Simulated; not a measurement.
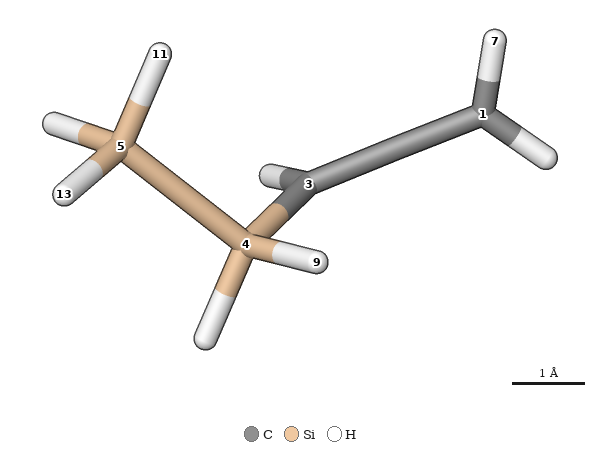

Figure 1. The structure as given in the input (stick view, seen at a tilt; atoms are numbered from 1 in the order of the input). Bond lengths as drawn: C–C 1.31 Å, C–H 1.10 Å, C–Si 1.88 Å, H–Si 1.49 to 1.50 Å and Si–Si 2.35 Å.

## Nudged elastic band of C$_{3}$H$_{8}$Si$_{2}$

System: C$_{3}$H$_{8}$Si$_{2}$, SMILES C=C=C[SiH2][SiH3].
Method: RKS r2SCAN-D4/def2-SVP.

It belongs to a series of runs on one base structure; here: band between the two ends. Figures and captions count atoms from 1; the log counts them from 0 in places.

### Input
```yaml
crystal:
  periodic: [false, false, false]
  atoms:
    - { symbol: C, position_ang: [-1.476414, -0.79673, 2.507512] }
    - { symbol: C, position_ang: [-0.437858, -0.64156, 1.722815] }
    - { symbol: C, position_ang: [0.577338, -0.497685, 0.902128] }
    - { symbol: Si, position_ang: [0.395212, -0.649158, -0.95994] }
    - { symbol: Si, position_ang: [0.642704, 1.471048, -1.943309] }
    - { symbol: H, position_ang: [-1.728666, -1.777705, 2.925196] }
    - { symbol: H, position_ang: [-2.118072, 0.050436, 2.7749] }
    - { symbol: H, position_ang: [1.564353, -0.250656, 1.322987] }
    - { symbol: H, position_ang: [-0.950743, -1.214286, -1.277637] }
    - { symbol: H, position_ang: [1.449799, -1.563666, -1.503391] }
    - { symbol: H, position_ang: [-0.448305, 2.381212, -1.476331] }
    - { symbol: H, position_ang: [1.956909, 2.064791, -1.543486] }
    - { symbol: H, position_ang: [0.594145, 1.389162, -3.436544] }
basis:
  gaussian: { orbitals: def2-SVP }
hamiltonian:
  xc: r2scan
  dispersion: d4
neb:
  order_check: false
  images: 5
  f_tol: 0.05
  max_iterations: 60
  initial_path: idpp
  final_atoms:
    - { symbol: C, position_ang: [-0.46723604, -1.03380656, 2.80050634] }
    - { symbol: C, position_ang: [-0.79419127, -0.5612168, 1.62265309] }
    - { symbol: C, position_ang: [-1.08944157, -0.1118307, 0.42464481] }
    - { symbol: Si, position_ang: [-0.06874595, -0.54039569, -1.09124067] }
    - { symbol: Si, position_ang: [1.09165969, 1.36910527, -1.81886648] }
    - { symbol: H, position_ang: [0.22953417, -0.49650266, 3.45397333] }
    - { symbol: H, position_ang: [-0.88681768, -1.97641018, 3.16948754] }
    - { symbol: H, position_ang: [-1.95161471, 0.56387655, 0.31257809] }
    - { symbol: H, position_ang: [-0.96501478, -1.01334919, -2.19418813] }
    - { symbol: H, position_ang: [0.89239728, -1.62966564, -0.7433163] }
    - { symbol: H, position_ang: [0.1247078, 2.48105705, -2.07967275] }
    - { symbol: H, position_ang: [2.05214292, 1.81631307, -0.7636599] }
    - { symbol: H, position_ang: [1.85302214, 1.09802847, -3.07799897] }
```

Machine: 2 threads of Arm Neoverse V2, 24 GiB of memory available, shared host.

Launch command:
```bash
dft run input.yaml --threads 2 --pin off --max-ram 3072MiB --backend cpu --events-out ev --progress --plain --runs-dir out
```

### Log
```
Engine: dft, aarch64-unknown-linux-gnu
Functional definition: r2SCAN
  parameter k0 = 0.174
  parameter k1 = 0.065
  parameter a1 = 4.9479
  exchange = r2scan_x(k0 = k0, k1 = k1, a1 = a1)
  correlation = r2scan_c
1330 factors; their error is unknown
mean field evaluation 1: about -18978.0107 eV, gradient 4.6e1 eV
mean field evaluation 2: about -18975.3328 eV, gradient 5.4e1 eV
mean field evaluation 4: about -18984.0043 eV, gradient 5.0e0 eV
mean field evaluation 8: about -18984.0695 eV, gradient 1.2e-1 eV
mean field evaluation 16: about -18983.9768 eV, gradient 3.2e-4 eV
mean field -18983.97677449 eV, -697.6482786608 hartree, gradient 9.2e-6 eV, S^2 0.000000; 0 other end points of the search recorded, 0 dependent functions left out
the calculation of the forces begins
reference -18983.97678687 eV, -697.6482791158 hartree; 27, 27 occupied and 91, 91 virtual orbitals, 1330 factors
1330 factors; their error is unknown
mean field evaluation 32: about -18983.9768 eV, gradient 2.4e-2 eV
mean field -18983.97680335 eV, -697.6482797214 hartree, gradient 9.4e-6 eV, S^2 0.000000; 0 other end points of the search recorded, 0 dependent functions left out
[... from here on the field's lines of each further geometry are left out, up to the last ...]
NEB iter   1: max|band force component| = 7.572e-1 eV/Å  barrier→ = 0.2232 eV  barrier← = 0.2232 eV  Δτ_max = 0.1961 Å  (202 SCF iters)
NEB iter   2: max|band force component| = 8.113e-1 eV/Å  barrier→ = 0.1739 eV  barrier← = 0.1739 eV  Δτ_max = 0.1000 Å  (142 SCF iters)
NEB iter   3: max|band force component| = 4.153e-1 eV/Å  barrier→ = 0.1000 eV  barrier← = 0.1000 eV  CI = image 3  Δτ_max = 0.0832 Å  (147 SCF iters)
NEB iter   4: max|band force component| = 3.368e-1 eV/Å  barrier→ = 0.0839 eV  barrier← = 0.0839 eV  CI = image 3  Δτ_max = 0.0609 Å  (152 SCF iters)
NEB iter   5: max|band force component| = 2.558e-1 eV/Å  barrier→ = 0.0667 eV  barrier← = 0.0667 eV  CI = image 3  Δτ_max = 0.0830 Å  (152 SCF iters)
NEB iter   6: max|band force component| = 4.255e-1 eV/Å  barrier→ = 0.0759 eV  barrier← = 0.0759 eV  CI = image 4  Δτ_max = 0.0422 Å  (151 SCF iters)
NEB iter   7: max|band force component| = 2.135e-1 eV/Å  barrier→ = 0.0683 eV  barrier← = 0.0683 eV  CI = image 3  Δτ_max = 0.0263 Å  (152 SCF iters)
NEB iter   8: max|band force component| = 1.388e-1 eV/Å  barrier→ = 0.0620 eV  barrier← = 0.0620 eV  CI = image 3  Δτ_max = 0.0138 Å  (155 SCF iters)
NEB iter   9: max|band force component| = 6.510e-2 eV/Å  barrier→ = 0.0612 eV  barrier← = 0.0612 eV  CI = image 3  Δτ_max = 0.0749 Å  (160 SCF iters)
NEB iter  10: max|band force component| = 2.762e-1 eV/Å  barrier→ = 0.0609 eV  barrier← = 0.0609 eV  CI = image 3  Δτ_max = 0.0371 Å  (155 SCF iters)
NEB iter  11: max|band force component| = 1.706e-1 eV/Å  barrier→ = 0.0606 eV  barrier← = 0.0606 eV  CI = image 3  Δτ_max = 0.0372 Å  (155 SCF iters)
NEB iter  12: max|band force component| = 1.055e-1 eV/Å  barrier→ = 0.0604 eV  barrier← = 0.0604 eV  CI = image 3  Δτ_max = 0.0373 Å  (154 SCF iters)
NEB iter  13: max|band force component| = 1.331e-1 eV/Å  barrier→ = 0.0603 eV  barrier← = 0.0603 eV  CI = image 3  Δτ_max = 0.0187 Å  (145 SCF iters)
the calculation of the forces begins
reference -18983.96474951 eV, -697.6478367511 hartree; 27, 27 occupied and 91, 91 virtual orbitals, 1330 factors
1330 factors; their error is unknown
mean field -18983.91777691 eV, -697.6461105399 hartree, gradient 1.9e-5 eV, S^2 0.000000; 1 other end points of the search recorded, 0 dependent functions left out
the calculation of the forces begins
reference -18983.91778929 eV, -697.6461109947 hartree; 27, 27 occupied and 91, 91 virtual orbitals, 1330 factors
NEB iter  14: max|band force component| = 3.220e-2 eV/Å  barrier→ = 0.0603 eV  barrier← = 0.0603 eV  CI = image 3  Δτ_max = 0.0000 Å  (301 SCF iters)
```

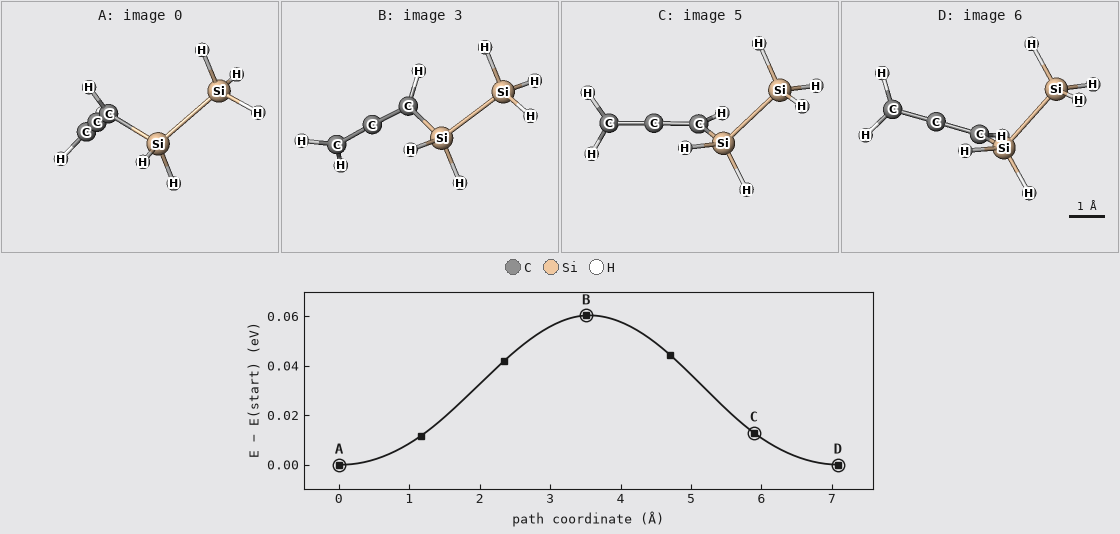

Figure 2. Images of the last band (counted from 0; ball-and-stick, seen at a tilt) above the energy along the path; the line is a cubic interpolation that uses the forces. The highest image is number 3, 0.060 eV above the start and 0.060 eV above the end (the climbing image); start and end have the same energy. The path is 7.08 Å long. The band converged in 14 iterations.

```
Total energy: -18983.99114277 eV, -697.6488066855 hartree
Atom 0 at    -1.002336    -1.596673     2.648194 Å, force    -0.000898    -0.008599     0.000891 eV/Å
Atom 1 at    -0.489299    -0.733577     1.805521 Å, force     0.000567    -0.001427    -0.013635 eV/Å
Atom 2 at     0.010649     0.099349     0.922485 Å, force     0.004648     0.010095     0.021270 eV/Å
Atom 3 at    -0.061060    -0.255616    -0.927079 Å, force     0.000373    -0.000128    -0.007502 eV/Å
Atom 4 at     0.919481     1.528990    -2.094454 Å, force    -0.002450    -0.002249    -0.001565 eV/Å
Atom 5 at    -0.396791    -2.408552     3.066906 Å, force    -0.000315     0.002772     0.000217 eV/Å
Atom 6 at    -2.049319    -1.526847     2.963990 Å, force    -0.003046     0.001653     0.002576 eV/Å
Atom 7 at     0.482682     1.025139     1.285443 Å, force     0.000027    -0.002178    -0.003159 eV/Å
Atom 8 at    -1.479486    -0.431158    -1.371509 Å, force     0.000129    -0.000371     0.000421 eV/Å
Atom 9 at     0.667422    -1.523820    -1.246207 Å, force     0.000520     0.000211     0.000354 eV/Å
Atom 10 at     0.186411     2.800231    -1.802285 Å, force    -0.000453     0.000808    -0.000462 eV/Å
Atom 11 at     2.342960     1.700898    -1.666604 Å, force     0.001628     0.000442    -0.000374 eV/Å
Atom 12 at     0.889088     1.286838    -3.569502 Å, force    -0.000732    -0.001028     0.000969 eV/Å
Dipole moment:    -0.032034    -0.044881     0.135011 e Å
this run last wrote the band of iteration 14 to [file]
```

### The last band as extended XYZ (Å, eV, eV/Å)
```
13
Properties=species:S:1:pos:R:3:forces:R:3 image=0 energy=-18984.05143
C    -1.4764   -0.7967    2.5075    0.0116   0.0063  -0.0100
C    -0.4379   -0.6416    1.7228   -0.0029  -0.0019   0.0017
C     0.5773   -0.4977    0.9021   -0.0076  -0.0026   0.0039
Si    0.3952   -0.6492   -0.9599    0.0028   0.0000   0.0008
Si    0.6427    1.4710   -1.9433   -0.0019  -0.0013  -0.0015
H    -1.7287   -1.7777    2.9252   -0.0044  -0.0097   0.0042
H    -2.1181    0.0504    2.7749    0.0016   0.0036   0.0003
H     1.5644   -0.2507    1.3230   -0.0009   0.0030  -0.0011
H    -0.9507   -1.2143   -1.2776    0.0013   0.0016   0.0007
H     1.4498   -1.5637   -1.5034   -0.0012   0.0021   0.0005
H    -0.4483    2.3812   -1.4763    0.0019  -0.0013  -0.0005
H     1.9569    2.0648   -1.5435   -0.0003  -0.0009  -0.0001
H     0.5941    1.3892   -3.4365    0.0000   0.0010   0.0011
13
Properties=species:S:1:pos:R:3:forces:R:3 image=1 energy=-18984.03971
C    -1.4090   -1.1228    2.5820    0.0001   0.0052   0.0073
C    -0.4776   -0.6919    1.7667   -0.0044   0.0000  -0.0122
C     0.4365   -0.2817    0.9178    0.0146  -0.0028   0.0123
Si    0.2564   -0.4932   -0.9390    0.0025  -0.0022  -0.0061
Si    0.7570    1.5277   -2.0280   -0.0018  -0.0026   0.0013
H    -1.3784   -2.1421    2.9839   -0.0085   0.0014  -0.0051
H    -2.2373   -0.4770    2.8941   -0.0007   0.0065   0.0004
H     1.3448    0.1963    1.3164    0.0034  -0.0067  -0.0005
H    -1.1334   -0.9453   -1.2480    0.0033  -0.0038   0.0011
H     1.2168   -1.5307   -1.4372    0.0042  -0.0007  -0.0032
H    -0.2081    2.6019   -1.6409   -0.0055  -0.0009   0.0029
H     2.1342    1.9673   -1.6394   -0.0034   0.0048   0.0004
H     0.7186    1.3567   -3.5135   -0.0037   0.0016   0.0013
13
Properties=species:S:1:pos:R:3:forces:R:3 image=2 energy=-18984.00967
C    -1.2537   -1.4025    2.6164    0.0150   0.0294   0.0302
C    -0.4956   -0.7188    1.7940   -0.0069  -0.0001  -0.0177
C     0.2468   -0.0643    0.9310    0.0030  -0.0139   0.0189
Si    0.1059   -0.3581   -0.9223    0.0034  -0.0009  -0.0095
Si    0.8484    1.5447   -2.0798   -0.0014   0.0005   0.0021
H    -0.9199   -2.3646    3.0215   -0.0131  -0.0106  -0.0148
H    -2.2283   -1.0229    2.9428   -0.0072   0.0021  -0.0075
H     0.9843    0.6574    1.3142    0.0086  -0.0085   0.0003
H    -1.3091   -0.6870   -1.2740    0.0035  -0.0059   0.0027
H     0.9610   -1.5164   -1.3385    0.0089   0.0010  -0.0031
H     0.0051    2.7365   -1.7564   -0.0062  -0.0001   0.0013
H     2.2588    1.8435   -1.6765   -0.0040   0.0058  -0.0028
H     0.8165    1.3175   -3.5574   -0.0035   0.0011  -0.0001
13
Properties=species:S:1:pos:R:3:forces:R:3 image=3 energy=-18983.99113
C    -1.0023   -1.5967    2.6482   -0.0009  -0.0086   0.0009
C    -0.4893   -0.7336    1.8055    0.0006  -0.0014  -0.0136
C     0.0106    0.0993    0.9225    0.0046   0.0101   0.0213
Si   -0.0611   -0.2556   -0.9271    0.0004  -0.0001  -0.0075
Si    0.9195    1.5290   -2.0945   -0.0024  -0.0022  -0.0016
H    -0.3968   -2.4086    3.0669   -0.0003   0.0028   0.0002
H    -2.0493   -1.5268    2.9640   -0.0030   0.0017   0.0026
H     0.4827    1.0251    1.2854    0.0000  -0.0022  -0.0032
H    -1.4795   -0.4312   -1.3715    0.0001  -0.0004   0.0004
H     0.6674   -1.5238   -1.2462    0.0005   0.0002   0.0004
H     0.1864    2.8002   -1.8023   -0.0005   0.0008  -0.0005
H     2.3430    1.7009   -1.6666    0.0016   0.0004  -0.0004
H     0.8891    1.2868   -3.5695   -0.0007  -0.0010   0.0010
13
Properties=species:S:1:pos:R:3:forces:R:3 image=4 energy=-18984.00694
C    -0.6895   -1.6845    2.6760    0.0040  -0.0127  -0.0320
C    -0.4694   -0.7420    1.7919    0.0041   0.0145   0.0313
C    -0.2601    0.1855    0.8867   -0.0039   0.0068  -0.0076
Si   -0.2504   -0.1832   -0.9592    0.0009  -0.0025   0.0083
Si    0.9728    1.4817   -2.0742    0.0070  -0.0010  -0.0021
H     0.1346   -2.2557    3.1177    0.0013  -0.0014   0.0002
H    -1.7090   -1.9245    2.9993    0.0094  -0.0065   0.0060
H    -0.1040    1.2194    1.2314   -0.0214   0.0097  -0.0041
H    -1.6460   -0.1810   -1.5052   -0.0024   0.0048  -0.0023
H     0.3324   -1.5380   -1.2034   -0.0071  -0.0006   0.0009
H     0.3468    2.8146   -1.8045    0.0040  -0.0006   0.0000
H     2.3873    1.5230   -1.5903    0.0036  -0.0069   0.0009
H     0.9750    1.2499   -3.5513    0.0006  -0.0035   0.0006
13
Properties=species:S:1:pos:R:3:forces:R:3 image=5 energy=-18984.03847
C    -0.3640   -1.6572    2.6623    0.0056  -0.0179  -0.0217
C    -0.4545   -0.6994    1.7721    0.0024   0.0022  -0.0013
C    -0.5504    0.2345    0.8539   -0.0079   0.0080   0.0071
Si   -0.4453   -0.1350   -0.9843   -0.0007   0.0016  -0.0021
Si    1.0075    1.3928   -2.0212    0.0013  -0.0014   0.0006
H     0.6020   -1.9537    3.0859    0.0049   0.0101   0.0051
H    -1.2568   -2.1915    3.0071    0.0053   0.0022   0.0057
H    -0.7059    1.2744    1.1810   -0.0133   0.0011  -0.0017
H    -1.7943    0.0127   -1.6210   -0.0023   0.0035  -0.0016
H     0.0186   -1.5416   -1.1787   -0.0049  -0.0005   0.0044
H     0.5256    2.7854   -1.7575    0.0049  -0.0003   0.0011
H     2.3967    1.2653   -1.4835    0.0021  -0.0062   0.0027
H     1.0412    1.1783   -3.5012    0.0025  -0.0024   0.0016
13
Properties=species:S:1:pos:R:3:forces:R:3 image=6 energy=-18984.05143
C     0.4934   -1.3644    2.6513    0.0104   0.0010   0.0057
C    -0.1912   -0.7150    1.7418   -0.0047   0.0012  -0.0041
C    -0.8569   -0.0881    0.7994   -0.0056   0.0036  -0.0065
Si   -0.5350   -0.3818   -1.0263   -0.0011  -0.0005   0.0023
Si    0.4876    1.5186   -1.9565   -0.0006   0.0003  -0.0011
H     1.4423   -0.9722    3.0346   -0.0025   0.0004   0.0005
H     0.1333   -2.3150    3.0604   -0.0013  -0.0055   0.0019
H    -1.6118    0.6576    1.0939    0.0035  -0.0002   0.0009
H    -1.8277   -0.6354   -1.7392   -0.0006   0.0003   0.0005
H     0.3499   -1.5752   -1.1824    0.0009  -0.0014  -0.0007
H    -0.3674    2.7230   -1.7160   -0.0004  -0.0001   0.0001
H     1.8184    1.7484   -1.3146    0.0020   0.0009   0.0009
H     0.6855    1.3647   -3.4315    0.0001   0.0001  -0.0002
```

### Results in brief

```json
{"quantity": "outcome", "value": "converged"}
{"quantity": "highest image above the start", "value": "0.060 eV"}
{"quantity": "highest image above the end", "value": "0.060 eV"}
{"quantity": "wall time", "value": "4.3 min (CPU time 8.4 min)"}
{"quantity": "peak memory", "value": "0.17 GiB"}
```

### Remarks

Whether the highest image is a saddle point, and of what order, was not checked.
